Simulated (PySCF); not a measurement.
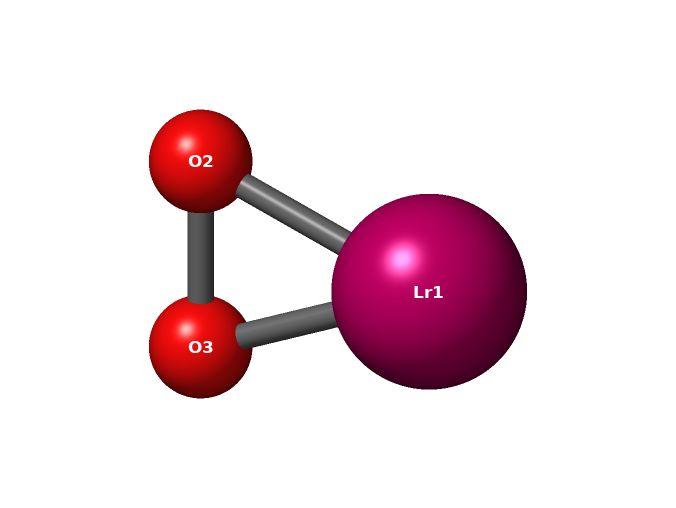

Every bond is drawn as one stick. State: charge −1, singlet. The computed structure is the end point of a PBE0/RSC97/def2-SVP with core potentials optimisation. Method: PBE0/RSC97/def2-SVP, core potentials on Lr (PySCF 2.14.0).

List the Mayer bond orders of Lr1–O2, O2–O3 (one bond of each equivalent set).

```json
{"bond": "Lr1–O2", "Mayer order": "1.09", "length (Å)": "2.061"}
{"bond": "O2–O3", "Mayer order": "0.86", "length (Å)": "1.487"}
```

This isn't the lowest structure that the search found: a singlet minimum of C2v symmetry lies 107 kJ/mol lower at the level of the geometry.

Cost: one of the runs behind this, made with PySCF (3 atoms in its input), took 23 s on 4 threads (processor not recorded).
